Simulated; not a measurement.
Molecular dynamics, with input and output: Ge2H5F (part 2 of 5)

Continued. System: Ge2H5F. Method: RHF/def2-SVP. It belongs to a series of runs on one base structure; here: dynamics from the start.

Geometry of the input (Å):
```
Ge -0.0280  0.0213  -0.0620
F  -0.0113  -0.3945  1.6256
Ge 2.3071  0.0038  -0.8125
H  2.9048  -1.3929  -0.6157
H  2.3605  0.3707  -2.3022
H  3.1167  1.0290  -0.0122
H  -0.6915  1.3985  -0.1447
H  -0.9018  -1.0359  -0.7423
```

**Output, continued**
```
md step   100: t =    50.00 fs  T =    25.5 K  F+E_penalty+E_count = -115716.49114819 eV  E_kin = 0.019740 eV  conserved = -115716.47140857 eV  (24 SCF iters)
md step   101: t =    50.50 fs  T =    29.2 K  F+E_penalty+E_count = -115716.49406463 eV  E_kin = 0.022657 eV  conserved = -115716.47140775 eV  (24 SCF iters)
md step   102: t =    51.00 fs  T =    32.6 K  F+E_penalty+E_count = -115716.49667888 eV  E_kin = 0.025272 eV  conserved = -115716.47140650 eV  (25 SCF iters)
md step   103: t =    51.50 fs  T =    35.2 K  F+E_penalty+E_count = -115716.49869472 eV  E_kin = 0.027286 eV  conserved = -115716.47140908 eV  (26 SCF iters)
md step   104: t =    52.00 fs  T =    36.7 K  F+E_penalty+E_count = -115716.49990509 eV  E_kin = 0.028497 eV  conserved = -115716.47140790 eV  (25 SCF iters)
md step   105: t =    52.50 fs  T =    37.2 K  F+E_penalty+E_count = -115716.50022413 eV  E_kin = 0.028818 eV  conserved = -115716.47140649 eV  (25 SCF iters)
md step   106: t =    53.00 fs  T =    36.5 K  F+E_penalty+E_count = -115716.49969932 eV  E_kin = 0.028290 eV  conserved = -115716.47140907 eV  (25 SCF iters)
md step   107: t =    53.50 fs  T =    34.9 K  F+E_penalty+E_count = -115716.49850168 eV  E_kin = 0.027094 eV  conserved = -115716.47140802 eV  (25 SCF iters)
md step   108: t =    54.00 fs  T =    32.9 K  F+E_penalty+E_count = -115716.49689627 eV  E_kin = 0.025489 eV  conserved = -115716.47140700 eV  (24 SCF iters)
md step   109: t =    54.50 fs  T =    30.7 K  F+E_penalty+E_count = -115716.49519666 eV  E_kin = 0.023788 eV  conserved = -115716.47140883 eV  (24 SCF iters)
md step   110: t =    55.00 fs  T =    28.8 K  F+E_penalty+E_count = -115716.49370812 eV  E_kin = 0.022300 eV  conserved = -115716.47140834 eV  (26 SCF iters)
md step   111: t =    55.50 fs  T =    27.4 K  F+E_penalty+E_count = -115716.49267460 eV  E_kin = 0.021267 eV  conserved = -115716.47140792 eV  (26 SCF iters)
md step   112: t =    56.00 fs  T =    26.9 K  F+E_penalty+E_count = -115716.49223561 eV  E_kin = 0.020828 eV  conserved = -115716.47140802 eV  (26 SCF iters)
md step   113: t =    56.50 fs  T =    27.1 K  F+E_penalty+E_count = -115716.49240023 eV  E_kin = 0.020992 eV  conserved = -115716.47140816 eV  (25 SCF iters)
md step   114: t =    57.00 fs  T =    27.9 K  F+E_penalty+E_count = -115716.49304858 eV  E_kin = 0.021640 eV  conserved = -115716.47140833 eV  (36 SCF iters)
md step   115: t =    57.50 fs  T =    29.1 K  F+E_penalty+E_count = -115716.49395768 eV  E_kin = 0.022551 eV  conserved = -115716.47140680 eV  (24 SCF iters)
md step   116: t =    58.00 fs  T =    30.2 K  F+E_penalty+E_count = -115716.49484507 eV  E_kin = 0.023437 eV  conserved = -115716.47140764 eV  (25 SCF iters)
md step   117: t =    58.50 fs  T =    31.0 K  F+E_penalty+E_count = -115716.49542582 eV  E_kin = 0.024017 eV  conserved = -115716.47140841 eV  (26 SCF iters)
md step   118: t =    59.00 fs  T =    31.0 K  F+E_penalty+E_count = -115716.49546912 eV  E_kin = 0.024063 eV  conserved = -115716.47140618 eV  (26 SCF iters)
md step   119: t =    59.50 fs  T =    30.2 K  F+E_penalty+E_count = -115716.49484273 eV  E_kin = 0.023435 eV  conserved = -115716.47140750 eV  (26 SCF iters)
md step   120: t =    60.00 fs  T =    28.5 K  F+E_penalty+E_count = -115716.49354071 eV  E_kin = 0.022132 eV  conserved = -115716.47140853 eV  (25 SCF iters)
md step   121: t =    60.50 fs  T =    26.1 K  F+E_penalty+E_count = -115716.49168578 eV  E_kin = 0.020280 eV  conserved = -115716.47140627 eV  (26 SCF iters)
md step   122: t =    61.00 fs  T =    23.3 K  F+E_penalty+E_count = -115716.48950978 eV  E_kin = 0.018102 eV  conserved = -115716.47140757 eV  (25 SCF iters)
md step   123: t =    61.50 fs  T =    20.5 K  F+E_penalty+E_count = -115716.48731349 eV  E_kin = 0.015905 eV  conserved = -115716.47140841 eV  (24 SCF iters)
md step   124: t =    62.00 fs  T =    18.1 K  F+E_penalty+E_count = -115716.48541437 eV  E_kin = 0.014007 eV  conserved = -115716.47140698 eV  (25 SCF iters)
md step   125: t =    62.50 fs  T =    16.4 K  F+E_penalty+E_count = -115716.48409394 eV  E_kin = 0.012686 eV  conserved = -115716.47140766 eV  (25 SCF iters)
md step   126: t =    63.00 fs  T =    15.7 K  F+E_penalty+E_count = -115716.48354814 eV  E_kin = 0.012140 eV  conserved = -115716.47140794 eV  (26 SCF iters)
md step   127: t =    63.50 fs  T =    16.0 K  F+E_penalty+E_count = -115716.48385440 eV  E_kin = 0.012447 eV  conserved = -115716.47140784 eV  (26 SCF iters)
md step   128: t =    64.00 fs  T =    17.5 K  F+E_penalty+E_count = -115716.48496109 eV  E_kin = 0.013554 eV  conserved = -115716.47140754 eV  (25 SCF iters)
md step   129: t =    64.50 fs  T =    19.7 K  F+E_penalty+E_count = -115716.48669412 eV  E_kin = 0.015287 eV  conserved = -115716.47140719 eV  (24 SCF iters)
md step   130: t =    65.00 fs  T =    22.4 K  F+E_penalty+E_count = -115716.48878650 eV  E_kin = 0.017378 eV  conserved = -115716.47140841 eV  (25 SCF iters)
md step   131: t =    65.50 fs  T =    25.2 K  F+E_penalty+E_count = -115716.49092362 eV  E_kin = 0.019516 eV  conserved = -115716.47140725 eV  (24 SCF iters)
md step   132: t =    66.00 fs  T =    27.6 K  F+E_penalty+E_count = -115716.49279199 eV  E_kin = 0.021385 eV  conserved = -115716.47140652 eV  (25 SCF iters)
md step   133: t =    66.50 fs  T =    29.3 K  F+E_penalty+E_count = -115716.49413031 eV  E_kin = 0.022722 eV  conserved = -115716.47140866 eV  (24 SCF iters)
md step   134: t =    67.00 fs  T =    30.1 K  F+E_penalty+E_count = -115716.49477125 eV  E_kin = 0.023364 eV  conserved = -115716.47140712 eV  (24 SCF iters)
md step   135: t =    67.50 fs  T =    30.0 K  F+E_penalty+E_count = -115716.49466664 eV  E_kin = 0.023260 eV  conserved = -115716.47140615 eV  (25 SCF iters)
md step   136: t =    68.00 fs  T =    29.0 K  F+E_penalty+E_count = -115716.49389599 eV  E_kin = 0.022488 eV  conserved = -115716.47140836 eV  (25 SCF iters)
md step   137: t =    68.50 fs  T =    27.4 K  F+E_penalty+E_count = -115716.49264967 eV  E_kin = 0.021243 eV  conserved = -115716.47140711 eV  (24 SCF iters)
md step   138: t =    69.00 fs  T =    25.5 K  F+E_penalty+E_count = -115716.49119652 eV  E_kin = 0.019790 eV  conserved = -115716.47140671 eV  (25 SCF iters)
md step   139: t =    69.50 fs  T =    23.8 K  F+E_penalty+E_count = -115716.48983589 eV  E_kin = 0.018428 eV  conserved = -115716.47140812 eV  (24 SCF iters)
md step   140: t =    70.00 fs  T =    22.5 K  F+E_penalty+E_count = -115716.48884014 eV  E_kin = 0.017433 eV  conserved = -115716.47140753 eV  (25 SCF iters)
md step   141: t =    70.50 fs  T =    21.9 K  F+E_penalty+E_count = -115716.48840561 eV  E_kin = 0.016998 eV  conserved = -115716.47140755 eV  (26 SCF iters)
md step   142: t =    71.00 fs  T =    22.2 K  F+E_penalty+E_count = -115716.48861385 eV  E_kin = 0.017206 eV  conserved = -115716.47140738 eV  (24 SCF iters)
md step   143: t =    71.50 fs  T =    23.2 K  F+E_penalty+E_count = -115716.48941274 eV  E_kin = 0.018005 eV  conserved = -115716.47140774 eV  (35 SCF iters)
md step   144: t =    72.00 fs  T =    24.8 K  F+E_penalty+E_count = -115716.49062762 eV  E_kin = 0.019220 eV  conserved = -115716.47140805 eV  (24 SCF iters)
md step   145: t =    72.50 fs  T =    26.5 K  F+E_penalty+E_count = -115716.49199349 eV  E_kin = 0.020587 eV  conserved = -115716.47140664 eV  (24 SCF iters)
md step   146: t =    73.00 fs  T =    28.1 K  F+E_penalty+E_count = -115716.49320273 eV  E_kin = 0.021795 eV  conserved = -115716.47140815 eV  (24 SCF iters)
md step   147: t =    73.50 fs  T =    29.1 K  F+E_penalty+E_count = -115716.49396632 eV  E_kin = 0.022558 eV  conserved = -115716.47140879 eV  (24 SCF iters)
md step   148: t =    74.00 fs  T =    29.2 K  F+E_penalty+E_count = -115716.49406814 eV  E_kin = 0.022662 eV  conserved = -115716.47140627 eV  (25 SCF iters)
md step   149: t =    74.50 fs  T =    28.4 K  F+E_penalty+E_count = -115716.49340561 eV  E_kin = 0.021998 eV  conserved = -115716.47140803 eV  (26 SCF iters)
these checks for a lower state are left out or cut short: starts, cluster_reference, orbital_swaps, neighbouring_geometries, increment
1094 factors; integrals over basis functions are off by at most 3.5e-4 eV
mean field -115716.49201093 eV, -4252.5026459463 hartree, gradient 5.0e-6 eV, S^2 0.000000; 0 other end points of the search recorded, 0 dependent functions left out
the calculation of the forces begins
reference -115716.49201093 eV, -4252.5026459463 hartree; 39, 39 occupied and 64, 64 virtual orbitals, 1094 factors
1094 factors; integrals over basis functions are off by at most 3.5e-4 eV
mean field -115716.49201093 eV, -4252.5026459463 hartree, gradient 5.0e-6 eV, S^2 0.000000; 1 other end points of the search recorded, 0 dependent functions left out
the calculation of the forces begins
reference -115716.49201093 eV, -4252.5026459463 hartree; 39, 39 occupied and 64, 64 virtual orbitals, 1094 factors
md step   150: t =    75.00 fs  T =    26.6 K  F+E_penalty+E_count = -115716.49201093 eV  E_kin = 0.020602 eV  conserved = -115716.47140878 eV  (35 SCF iters)
```

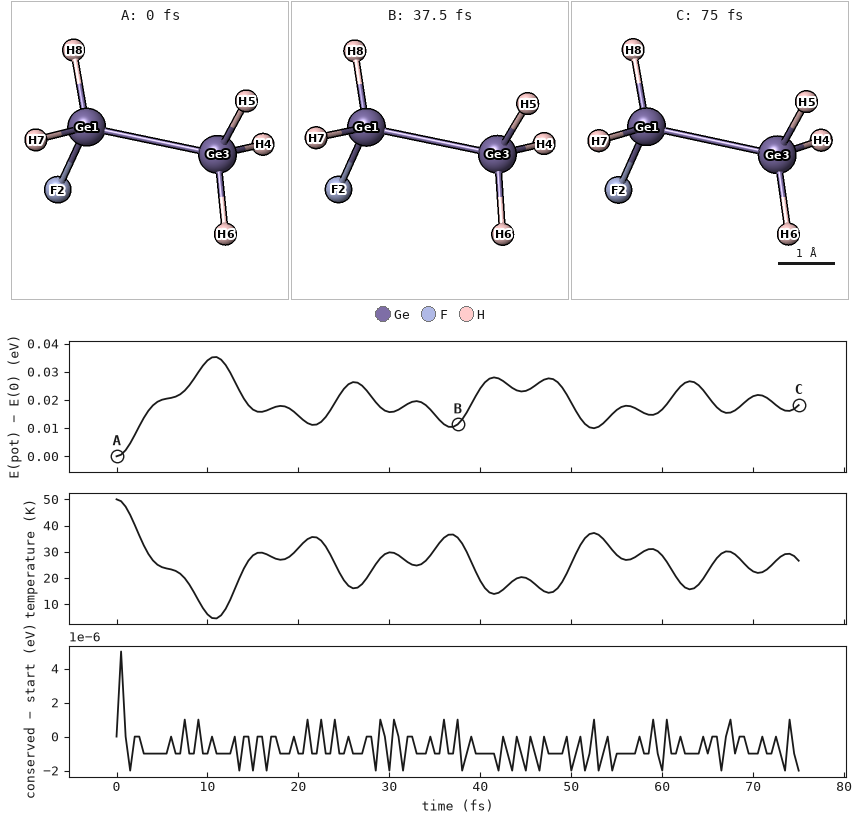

**Figure 1.** Frames of the molecular dynamics (ball-and-stick, seen at a tilt) above the curves, on which the letters mark them. The trajectory kept here has 151 frames over 75 fs. The temperature starts at 50 K, ranges from 5 to 50 K and averages 25 K over the second half. The potential energy ends 0.018 eV above its first value. The conserved quantity stays within 7e-06 eV. After an unweighted best fit of the last frame on the first, the root-mean-square displacement is 0.03 Å, and H4 has moved furthest (0.05 Å).

```
Total energy: -115716.49201093 eV, -4252.5026459463 hartree
Atom 0 at    -0.031562     0.018435    -0.063614 Å, force     0.290123     0.167383    -0.201982 eV/Å
Atom 1 at     0.004560    -0.389044     1.618235 Å, force    -0.079140    -0.062713     0.202242 eV/Å
Atom 2 at     2.305907     0.005174    -0.807589 Å, force     0.004469     0.015480    -0.241321 eV/Å
Atom 3 at     2.837941    -1.421584    -0.668926 Å, force     0.145373    -0.022249     0.088946 eV/Å
Atom 4 at     2.367683     0.385104    -2.298099 Å, force    -0.056625    -0.004418     0.030080 eV/Å
Atom 5 at     3.169288     1.019887    -0.040822 Å, force    -0.102253    -0.145038     0.062995 eV/Å
Atom 6 at    -0.629561     1.417792    -0.161577 Å, force    -0.181034     0.064691     0.041130 eV/Å
Atom 7 at    -0.914657    -1.023645    -0.749466 Å, force    -0.020913    -0.013136     0.017910 eV/Å
Dipole moment:     0.032246     0.102941    -0.448492 e Å
```

**Trajectory as extended XYZ (Å, eV, eV/Å), 89 of the 151 frames kept, from step=0 to step=150**
```
8
Properties=species:S:1:pos:R:3:forces:R:3 step=0 time_fs=0.0 energy=-115716.51019 temperature=50.0
Ge   -0.0280    0.0213   -0.0620    0.0006  -0.0018  -0.0019
F    -0.0113   -0.3945    1.6256    0.0012  -0.0005   0.0022
Ge    2.3071    0.0038   -0.8125    0.0013   0.0013  -0.0001
H     2.9048   -1.3929   -0.6157   -0.0011  -0.0027   0.0009
H     2.3605    0.3707   -2.3022   -0.0021  -0.0001  -0.0023
H     3.1167    1.0290   -0.0122   -0.0008   0.0018   0.0025
H    -0.6915    1.3985   -0.1447    0.0003   0.0030  -0.0001
H    -0.9018   -1.0359   -0.7423    0.0006  -0.0010  -0.0011
8
Properties=species:S:1:pos:R:3:forces:R:3 step=2 time_fs=1.0 energy=-115716.50801 temperature=47.2
Ge   -0.0281    0.0211   -0.0627    0.0411  -0.0671   0.0799
F    -0.0111   -0.3940    1.6264    0.0123  -0.0158  -0.0207
Ge    2.3072    0.0037   -0.8121    0.0163   0.2150  -0.0700
H     2.8933   -1.3924   -0.6238    0.0667  -0.0894   0.0344
H     2.3601    0.3723   -2.3067   -0.0114  -0.0214   0.0808
H     3.1232    1.0401   -0.0172   -0.0775  -0.1216  -0.0545
H    -0.6860    1.3953   -0.1309   -0.0523   0.0992  -0.0367
H    -0.9052   -1.0351   -0.7396    0.0049   0.0010  -0.0132
8
Properties=species:S:1:pos:R:3:forces:R:3 step=3 time_fs=1.5 energy=-115716.50558 temperature=44.1
Ge   -0.0282    0.0210   -0.0630    0.0586  -0.0946   0.1194
F    -0.0109   -0.3938    1.6268    0.0177  -0.0234  -0.0320
Ge    2.3073    0.0037   -0.8119    0.0217   0.3095  -0.1038
H     2.8877   -1.3925   -0.6278    0.0975  -0.1276   0.0498
H     2.3598    0.3731   -2.3087   -0.0158  -0.0309   0.1170
H     3.1262    1.0452   -0.0198   -0.1109  -0.1768  -0.0776
H    -0.6834    1.3940   -0.1240   -0.0756   0.1415  -0.0540
H    -0.9069   -1.0347   -0.7384    0.0069   0.0023  -0.0189
8
Properties=species:S:1:pos:R:3:forces:R:3 step=5 time_fs=2.5 energy=-115716.49949 temperature=36.2
Ge   -0.0283    0.0208   -0.0636    0.0833  -0.1300   0.1947
F    -0.0107   -0.3933    1.6276    0.0278  -0.0382  -0.0544
Ge    2.3074    0.0037   -0.8115    0.0265   0.4542  -0.1665
H     2.8773   -1.3935   -0.6353    0.1479  -0.1831   0.0764
H     2.3592    0.3744   -2.3117   -0.0237  -0.0463   0.1722
H     3.1313    1.0542   -0.0257   -0.1613  -0.2660  -0.1069
H    -0.6788    1.3925   -0.1109   -0.1114   0.2039  -0.0860
H    -0.9102   -1.0339   -0.7360    0.0108   0.0056  -0.0296
8
Properties=species:S:1:pos:R:3:forces:R:3 step=7 time_fs=3.5 energy=-115716.49402 temperature=29.2
Ge   -0.0284    0.0205   -0.0642    0.0904  -0.1297   0.2645
F    -0.0104   -0.3929    1.6284    0.0367  -0.0520  -0.0765
Ge    2.3075    0.0038   -0.8111    0.0220   0.5198  -0.2194
H     2.8684   -1.3963   -0.6421    0.1786  -0.2001   0.0960
H     2.3583    0.3753   -2.3132   -0.0302  -0.0555   0.1978
H     3.1349    1.0606   -0.0326   -0.1840  -0.3183  -0.1091
H    -0.6752    1.3929   -0.0985   -0.1276   0.2259  -0.1144
H    -0.9134   -1.0330   -0.7339    0.0140   0.0098  -0.0389
8
Properties=species:S:1:pos:R:3:forces:R:3 step=9 time_fs=4.5 energy=-115716.49083 temperature=25.0
Ge   -0.0285    0.0203   -0.0647    0.0781  -0.0892   0.3284
F    -0.0101   -0.3925    1.6291    0.0440  -0.0640  -0.0984
Ge    2.3076    0.0039   -0.8107    0.0068   0.4951  -0.2603
H     2.8611   -1.4010   -0.6480    0.1873  -0.1728   0.1079
H     2.3572    0.3757   -2.3127   -0.0350  -0.0578   0.1901
H     3.1368    1.0641   -0.0405   -0.1756  -0.3285  -0.0821
H    -0.6729    1.3954   -0.0872   -0.1221   0.2027  -0.1393
H    -0.9165   -1.0320   -0.7321    0.0166   0.0147  -0.0464
8
Properties=species:S:1:pos:R:3:forces:R:3 step=10 time_fs=5.0 energy=-115716.49010 temperature=24.1
Ge   -0.0286    0.0201   -0.0650    0.0654  -0.0551   0.3582
F    -0.0099   -0.3923    1.6294    0.0468  -0.0694  -0.1092
Ge    2.3077    0.0040   -0.8105   -0.0054   0.4494  -0.2761
H     2.8581   -1.4040   -0.6506    0.1839  -0.1435   0.1111
H     2.3565    0.3756   -2.3118   -0.0368  -0.0564   0.1739
H     3.1371    1.0646   -0.0448   -0.1597  -0.3175  -0.0580
H    -0.6722    1.3974   -0.0820   -0.1118   0.1752  -0.1504
H    -0.9180   -1.0315   -0.7314    0.0175   0.0173  -0.0494
8
Properties=species:S:1:pos:R:3:forces:R:3 step=12 time_fs=6.0 energy=-115716.48945 temperature=23.3
Ge   -0.0287    0.0199   -0.0655    0.0305   0.0341   0.4129
F    -0.0096   -0.3920    1.6301    0.0511  -0.0784  -0.1302
Ge    2.3078    0.0042   -0.8102   -0.0397   0.3012  -0.2995
H     2.8535   -1.4109   -0.6549    0.1643  -0.0607   0.1131
H     2.3549    0.3752   -2.3088   -0.0391  -0.0488   0.1198
H     3.1366    1.0634   -0.0537   -0.1066  -0.2655   0.0085
H    -0.6715    1.4026   -0.0728   -0.0796   0.0958  -0.1703
H    -0.9208   -1.0303   -0.7304    0.0190   0.0222  -0.0541
8
Properties=species:S:1:pos:R:3:forces:R:3 step=14 time_fs=7.0 energy=-115716.48818 temperature=21.6
Ge   -0.0287    0.0196   -0.0659   -0.0108   0.1383   0.4608
F    -0.0092   -0.3916    1.6307    0.0533  -0.0853  -0.1503
Ge    2.3079    0.0044   -0.8099   -0.0869   0.0988  -0.3138
H     2.8504   -1.4183   -0.6581    0.1337   0.0406   0.1103
H     2.3528    0.3743   -2.3047   -0.0397  -0.0360   0.0439
H     3.1351    1.0598   -0.0624   -0.0313  -0.1808   0.0929
H    -0.6715    1.4087   -0.0653   -0.0383  -0.0020  -0.1869
H    -0.9234   -1.0289   -0.7298    0.0200   0.0263  -0.0570
8
Properties=species:S:1:pos:R:3:forces:R:3 step=15 time_fs=7.5 energy=-115716.48685 temperature=19.9
Ge   -0.0288    0.0195   -0.0661   -0.0314   0.1909   0.4820
F    -0.0090   -0.3915    1.6309    0.0536  -0.0881  -0.1597
Ge    2.3080    0.0046   -0.8098   -0.1143  -0.0123  -0.3183
H     2.8493   -1.4220   -0.6594    0.1167   0.0924   0.1078
H     2.3517    0.3737   -2.3024   -0.0393  -0.0284   0.0016
H     3.1342    1.0572   -0.0665    0.0113  -0.1303   0.1383
H    -0.6717    1.4118   -0.0621   -0.0169  -0.0520  -0.1938
H    -0.9247   -1.0281   -0.7298    0.0204   0.0277  -0.0578
8
Properties=species:S:1:pos:R:3:forces:R:3 step=17 time_fs=8.5 energy=-115716.48273 temperature=14.6
Ge   -0.0289    0.0192   -0.0664   -0.0675   0.2867   0.5178
F    -0.0086   -0.3912    1.6314    0.0528  -0.0922  -0.1772
Ge    2.3080    0.0048   -0.8096   -0.1722  -0.2309  -0.3233
H     2.8480   -1.4285   -0.6610    0.0835   0.1867   0.1014
H     2.3491    0.3723   -2.2980   -0.0372  -0.0120  -0.0831
H     3.1326    1.0514   -0.0737    0.0972  -0.0243   0.2270
H    -0.6722    1.4175   -0.0573    0.0223  -0.1431  -0.2046
H    -0.9270   -1.0263   -0.7300    0.0211   0.0290  -0.0581
```

Cost: the run behind this (8 atoms in its input) took 7.3 min of wall time on one thread of Arm Neoverse V1, with a peak memory of 0.22 GiB. Launch command: `dft run input.yaml --threads 1 --pin off --max-ram 2048MiB --backend cpu --events-out ev --progress --plain --runs-dir out`. The host was shared, and the program was a development build.
